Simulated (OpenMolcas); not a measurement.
# A workflow on C2H2Cl2F2 (1,1-dichloro-2,2-difluoroethane)

We compute a single-point energy (HF/ANO-S-VDZP), then a single-point energy (CASSCF(2,2)/ANO-S-VDZP), then a single-point energy (CASPT2(2,2)/ANO-S-VDZP) of C2H2Cl2F2 (1,1-dichloro-2,2-difluoroethane). 

Program for the calculation: OpenMolcas 26.06.

## 1. The system as given

The species is C2H2Cl2F2 (8 atoms), meant as a singlet with charge 0. As SMILES, `FC(F)C(Cl)Cl`. Geometry: relaxed at GFN2-xTB. This is one conformer, not always the lowest.

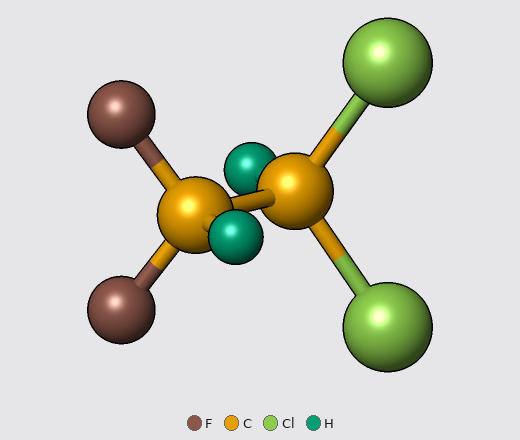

The structure, seen from a chosen angle (fluorine brown, carbon amber, chlorine green, hydrogen teal).

## 2. A single-point energy at HF/ANO-S-VDZP (RICD fitting) (run 1)

step1.inp

```
&gateway
 coord
 8
 angstrom
 F        0.429650      -1.143340       1.314460
 C        0.668740      -0.312960       0.280610
 F        1.300180      -1.046470      -0.656940
 C       -0.652620       0.221360      -0.276700
 Cl      -0.307900       1.263060      -1.670270
 Cl      -1.486900       1.131970       0.993280
 H        1.343760       0.487650       0.617940
 H       -1.294920      -0.601280      -0.602380
 basis=ANO-S-VDZP
 group=NoSym
 ricd

&seward

&scf
 prorbitals=0
```

Launch:

```console
export MOLCAS_MEM=1860
pymolcas step1.inp > step1.log
```

The program printed:

```text
--- Start Module: gateway ---
[...]
--- Stop Module: gateway /rc=_RC_ALL_IS_WELL_ ---
[...]
--- Start Module: seward ---
[...]
      Basis functions          102
--- Stop Module: seward /rc=_RC_ALL_IS_WELL_ ---
[...]
--- Start Module: scf ---
[...]
       Convergence after  12 Iterations
[...]
::    Total SCF energy                              -1194.8541452130
[...]
      Total spin, S                                     0.0000000000
[...]
      Total electronic charge=   66.000000
      Total            charge=   -0.000000
[...]
      Dipole Moment (debye):
      Origin of the operator (angstrom)=   -0.2214    0.3056   -0.0830
                   X= -2.6809E-01               Y=  5.2177E-01               Z= -8.3381E-02           Total=  5.9251E-01
      Quadrupole Moment (debye*angstrom):
[...]
--- Stop Module: scf /rc=_RC_ALL_IS_WELL_ ---
[...]
```

Run time: 21 s. Hardware: 1 thread of Intel Xeon at 2.50GHz (Skylake/Cascade Lake), shared host; peak memory 0.078 GiB.

## 3. The energy at CASSCF(2,2)/ANO-S-VDZP (RICD fitting) (run 2)

step2.input

```
&GATEWAY
Coord
8
angstrom
F        0.429650      -1.143340       1.314460
C        0.668740      -0.312960       0.280610
F        1.300180      -1.046470      -0.656940
C       -0.652620       0.221360      -0.276700
Cl      -0.307900       1.263060      -1.670270
Cl      -1.486900       1.131970       0.993280
H        1.343760       0.487650       0.617940
H       -1.294920      -0.601280      -0.602380
Basis
ANO-S-VDZP
Group
NoSym
RICD
&SEWARD
&RASSCF
FileOrb
$CurrDir/step1.ScfOrb
Spin
1
Nactel
2 0 0
Inactive
32
Ras2
2
OrbListing
Nothing
OrbAppear
Compact
```

Launch:

```console
export MOLCAS_MEM=1860
pymolcas step2.input > step2.log
```

The program printed:

```text
--- Start Module: gateway ---
[...]
--- Stop Module: gateway /rc=_RC_ALL_IS_WELL_ ---
[...]
--- Start Module: seward ---
[...]
      Basis functions          102
--- Stop Module: seward /rc=_RC_ALL_IS_WELL_ ---
[...]
--- Start Module: rasscf ---
[...]
      Number of active orbitals                  2
[...]
      Spin quantum number                      0.0
[...]
      Active orbitals                            2
[...]
      Number of CSFs                             3
[...]
      Number of root(s) required                 1
[...]
      Convergence after 26 iterations
[...]
      printout of CI-coefficients larger than  0.05 for root  1
      energy=   -1194.871813
      conf/sym  11     Coeff  Weight
             1  20   0.99311 0.98626
             3  02  -0.11722 0.01374
      Natural orbitals and occupation numbers for root  1
      sym 1:   1.972519   0.027481
      ************************************************************************************************************************
      *                                                    Final results                                                     *
[...]
::    RASSCF root number  1 Total energy:  -1194.87181285
[...]
      Total electronic charge=   66.000000
      Total            charge=   -0.000000
[...]
      Dipole Moment (debye):
      Origin of the operator (angstrom)=   -0.2214    0.3056   -0.0830
                   X= -2.3441E-01               Y=  5.8772E-01               Z= -2.2168E-01           Total=  6.7045E-01
      Quadrupole Moment (debye*angstrom):
[...]
--- Stop Module: rasscf /rc=_RC_ALL_IS_WELL_ ---
[...]
```

Run time: 38 s. Hardware: 1 thread of Intel Xeon at 2.50GHz (Skylake/Cascade Lake), shared host; peak memory 0.082 GiB.

## 4. The energy at CASPT2(2,2)/ANO-S-VDZP (RICD fitting, ipea shift 0.25 Eh, pt2 variant SS) (run 3)

step3.inp

```
>>> EXPORT MOLCAS_PRINT=2

&gateway
  coord
  8
  angstrom
  F        0.429650      -1.143340       1.314460
  C        0.668740      -0.312960       0.280610
  F        1.300180      -1.046470      -0.656940
  C       -0.652620       0.221360      -0.276700
  Cl      -0.307900       1.263060      -1.670270
  Cl      -1.486900       1.131970       0.993280
  H        1.343760       0.487650       0.617940
  H       -1.294920      -0.601280      -0.602380
  basis=ANO-S-VDZP
  group=NoSym
  ricd

&seward

&rasscf
  fileorb=$CurrDir/step2.RasOrb
  spin=1
  nactel=2 0 0
  inactive=32
  ras2=2
  orblisting=Nothing
  orbappear=Compact

&caspt2
  imaginary=0.2
```

Launch:

```console
export MOLCAS_MEM=1860
pymolcas step3.inp > step3.log
```

The program printed:

```text
--- Start Module: gateway ---
[...]
--- Stop Module: gateway /rc=_RC_ALL_IS_WELL_ ---
[...]
      Basis functions          102
[...]
--- Start Module: rasscf ---
[...]
      Number of active orbitals                  2
[...]
      Spin quantum number                      0.0
[...]
      Active orbitals                            2
[...]
      Number of CSFs                             3
[...]
      Number of root(s) required                 1
[...]
      Convergence after  4 iterations
[...]
      printout of CI-coefficients larger than  0.05 for root  1
      energy=   -1194.871813
      conf/sym  11     Coeff  Weight
             1  20   0.99311 0.98626
             3  02  -0.11722 0.01374
      Natural orbitals and occupation numbers for root  1
      sym 1:   1.972519   0.027481
      ************************************************************************************************************************
      *                                                    Final results                                                     *
[...]
::    RASSCF root number  1 Total energy:  -1194.87181285
[...]
      Total electronic charge=   66.000000
      Total            charge=   -0.000000
[...]
      Dipole Moment (debye):
      Origin of the operator (angstrom)=   -0.2214    0.3056   -0.0830
                   X= -2.3442E-01               Y=  5.8773E-01               Z= -2.2166E-01           Total=  6.7046E-01
      Quadrupole Moment (debye*angstrom):
[...]
--- Stop Module: rasscf /rc=_RC_ALL_IS_WELL_ ---
[...]
--- Start Module: caspt2 ---
[...]
      E2 (Variational):          -0.9254560262
      Total energy:           -1195.7972688783
[...]
      Reference weight:           0.77761
[...]
::    CASPT2 Root  1     Total energy:  -1195.79726888
[...]
--- Stop Module: caspt2 /rc=_RC_ALL_IS_WELL_ ---
[...]
```

It took 24 s on 1 thread of Intel Xeon at 2.50GHz (Skylake/Cascade Lake), shared host; peak memory 0.09 GiB.

## 5. Results

| quantity | value |
| --- | --- |
| run 1, HF/ANO-S-VDZP: total energy | -1194.85415 Eh |
| run 1, HF/ANO-S-VDZP: dipole moment | 0.59 D |
| run 1, HF/ANO-S-VDZP: HOMO energy | -12.65 eV |
| run 1, HF/ANO-S-VDZP: LUMO energy | 3.43 eV |
| run 1, HF/ANO-S-VDZP: HOMO–LUMO gap | 16.09 eV |
| run 2, CASSCF(2,2)/ANO-S-VDZP: total energy | -1194.87181 Eh |
| run 2, CASSCF(2,2)/ANO-S-VDZP: dipole moment (CASSCF density) | 0.67 D |
| run 3, CASPT2(2,2)/ANO-S-VDZP: total energy | -1195.79727 Eh |
| run 3, CASPT2(2,2)/ANO-S-VDZP: dipole moment (CASSCF density) | 0.67 D |

**Reading.** Mulliken charges (run 3, CASPT2(2,2)/ANO-S-VDZP) of the CASSCF density run from -0.29 on F3 to +0.52 on C2.
